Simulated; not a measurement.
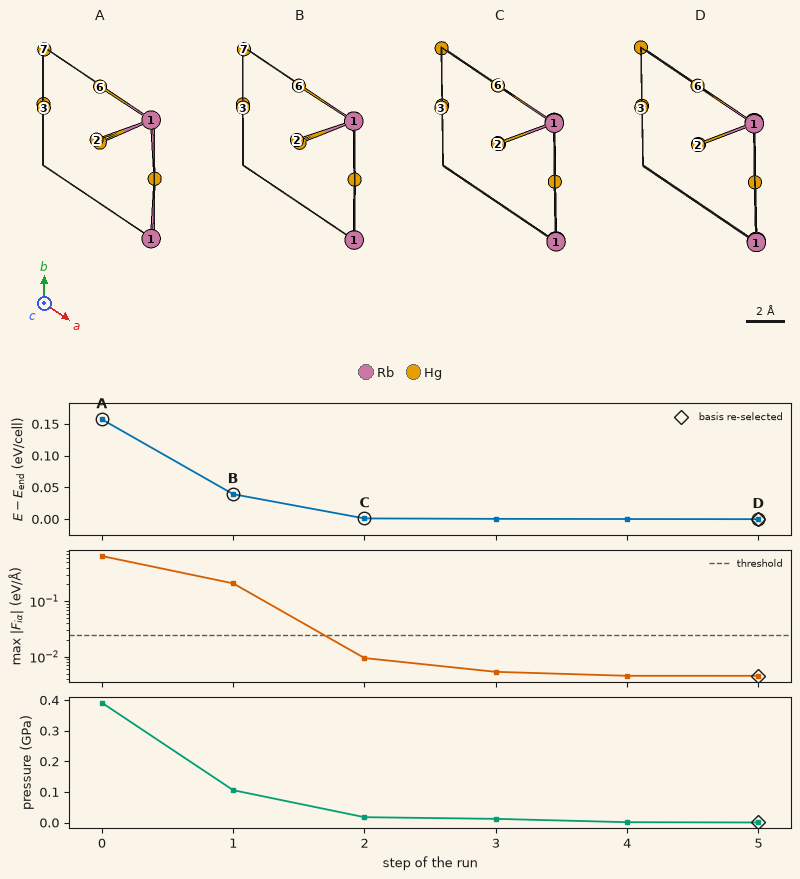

Frames of a relaxation of solid RbHg$_{6}$ (a generated structure, set up in P1) (coarse preliminary run), marked on the history of the run. A ball-and-stick model of the cell of the calculation, reduced to other axes, seen along the c axis. Lengths and directions refer to the drawn axes.

Theory: DFT PBE, scalar-relativistic, plane waves, PAW.

The input:
```yaml
crystal:
  lattice:
    - [0.0462783394, 5.0930341026, 5.0358328637]
    - [5.2243179465, 0.0434860041, 5.038625199]
    - [5.1943397093, 5.0658482007, 0.0734642413]
  atoms:
    - { symbol: Rb, position: [6.9305e-05, -0.0277871984, 0.0210589252] }
    - { symbol: Hg, position: [0.4831987701, 0.4821725419, 1.0369834284] }
    - { symbol: Hg, position: [0.4908125966, 0.006828942, 0.4821121798] }
    - { symbol: Hg, position: [-0.0112612359, 1.0041408266, 0.5141013754] }
    - { symbol: Hg, position: [0.0099284691, 0.5102707265, 1.001012605] }
    - { symbol: Hg, position: [0.0069876208, 0.5132582132, 0.4727190921] }
    - { symbol: Hg, position: [0.5202644743, 0.0111159483, 0.9720123941] }
basis:
  ecutwfc: 420
kpoints:
  mp_grid: { grid: [4, 4, 4] }
hamiltonian:
  xc: pbe
scf:
  occupations: { method: gaussian, width: 0.2 }
  lower_state_search: "off"
output:
  forces: true
  stress: true
  eigenvalues: true
relax:
  adjacent_minimum: "off"
  f_tol: 0.025
  max_steps: 60
  cell: { stress_tol: 0.25 }
```

Command:
```bash
dft run input.yaml --threads 4 --pin off --max-ram 8192MiB --backend cpu --events-out ev --progress --plain --runs-dir out
```

Question: What happens along the run?

Answer: The energy falls by 0.157 eV per cell of the calculation in 4 accepted moves (5 points after the start). Largest force component: 0.65 eV/Å at the start, 0.0046 eV/Å at the end. Pressure: 0.39 GPa at the start and 0.00 GPa at the end. At 1 point the geometry stayed and the basis and grid were re-selected for the new cell (energy shift of 0.2 meV per cell of the calculation at most each time). The largest move relative to the cell is that of Hg2, 0.22 Å along [2 −3 −1]. By element the largest moves are Hg 0.22 Å, Rb 0.21 Å. The drawn cell changes as follows: a 7.062 → 7.189 Å (+1.8 %), b 7.150 → 7.191 Å (+0.6 %), c 7.162 → 7.203 Å (+0.6 %), α 119.1° → 120.0°, β 90.7° → 90.1°, γ 118.8° → 119.9°; the volume changes by +0.6 %. Some distances before and after: Rb1–Hg6 3.216 → 3.599 Å, Rb1–Hg5 3.866 → 3.590 Å, Rb1–Hg6 (another image) 3.847 → 3.593 Å, Rb1–Hg5 (another image) 3.396 → 3.614 Å. Among the angles between lasting bonds that change: Rb1–Hg7–Rb1 170.0° → 178.7°, Rb1–Hg3–Rb1 171.8° → 176.3°, Rb1–Hg4–Rb1 174.1° → 178.5°. The space group stays P1 (No. 1). From step 0 to 1: Rb1 moves most (0.15 Å), volume +0.6 %, energy −0.118 eV per cell of the calculation. From step 1 to 2: Hg2 moves most (0.15 Å), volume −0.2 %, energy −38.2 meV per cell of the calculation. From step 2 to 5: Hg atoms move most (0.05 Å), volume +0.2 %, energy −1.2 meV per cell of the calculation.

Cost: the PBE cell relaxation behind this (7 atoms in its input) took 46 s of wall time on 4 threads of Intel Xeon 6975P-C (Granite Rapids), with a peak memory of 1.1 GiB. The host was shared, and the program was a development build.
